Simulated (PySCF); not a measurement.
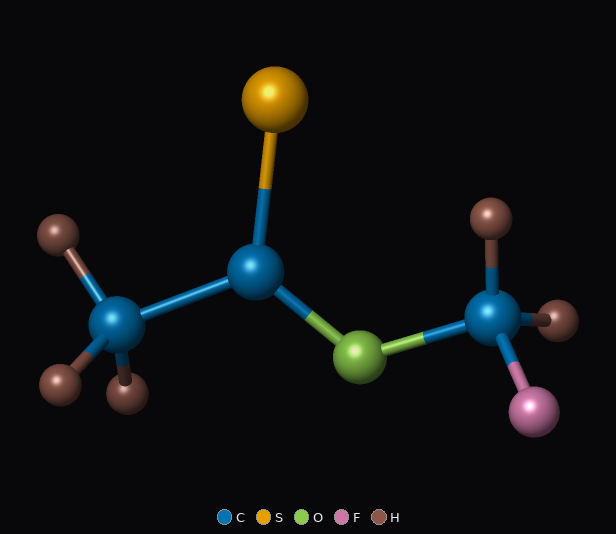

A ball-and-stick model of a molecule.

Geometry: a frame of a GFN2-xTB molecular-dynamics simulation, not a minimum.

Give the formula.

Answer. C3H5FOS, 11 atoms: 3 carbon, 5 hydrogen, 1 fluorine, 1 oxygen and 1 sulfur.

Does it have rings?

Answer. It has no ring.

Name some functional groups or characteristic bonds that it holds.

Answer. Among them: C–F bond.

What is its SMILES?

Answer. CC(=S)OCF

Count the bonded pairs by element.

Answer. 5 C–H, 2 C–O, 1 C–C, 1 C–S, 1 C–F.

Run time: the PBE0/pcSseg-1 NMR shielding run behind this (11 atoms in its input) needed 9.3 s on one thread of Arm Neoverse V2, with a peak memory of 0.69 GiB. The host was shared with other jobs.
